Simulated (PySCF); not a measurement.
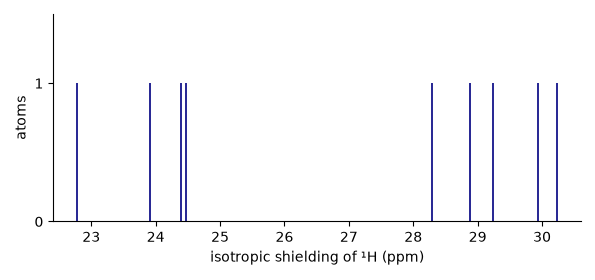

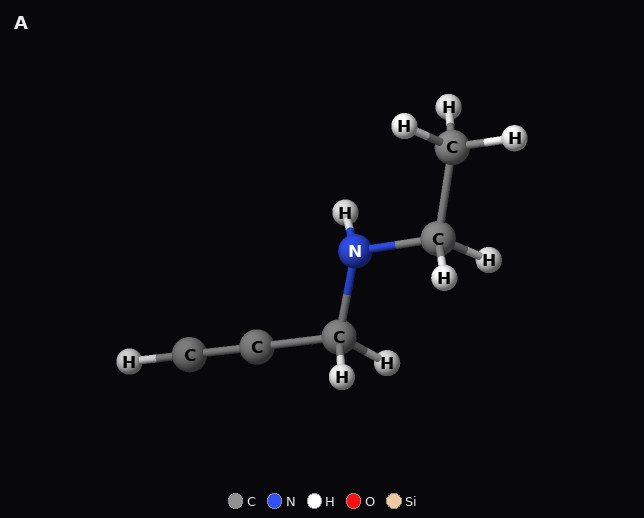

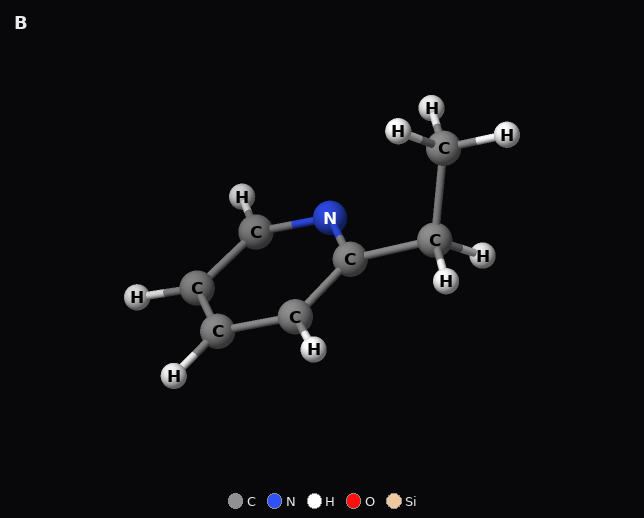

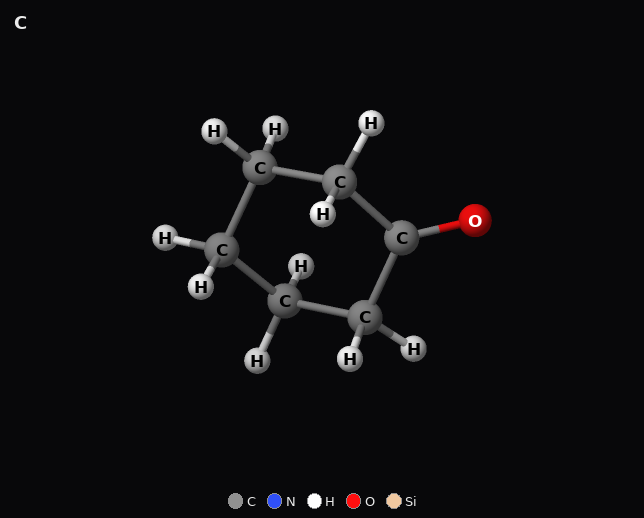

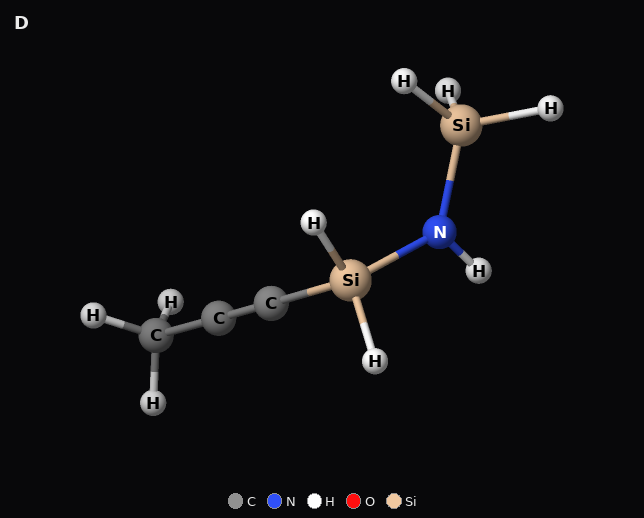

The sticks are computed shieldings of one of the molecules, for one fixed geometry (PBE0-D3(BJ)/def2-SVP) with near-equal lines merged to their mean. Low shielding means a high chemical shift. Method: GIAO KT2/pcSseg-1 NMR shielding, non-relativistic, gas phase (PySCF 2.14.0).

### Match the spectrum to a structure.

B, `CCc1ccccn1`. Its 9 H atoms give lines at 22.78, 23.90, 24.39, 24.48, 28.29, 28.88, 29.24, 29.94, 30.23 ppm.

Time and hardware: 4 timed runs behind this (KT2/pcSseg-1 NMR shielding; inputs of 15 to 17 atoms) took 19 to 35 s of wall time each, on one thread (processor not recorded).
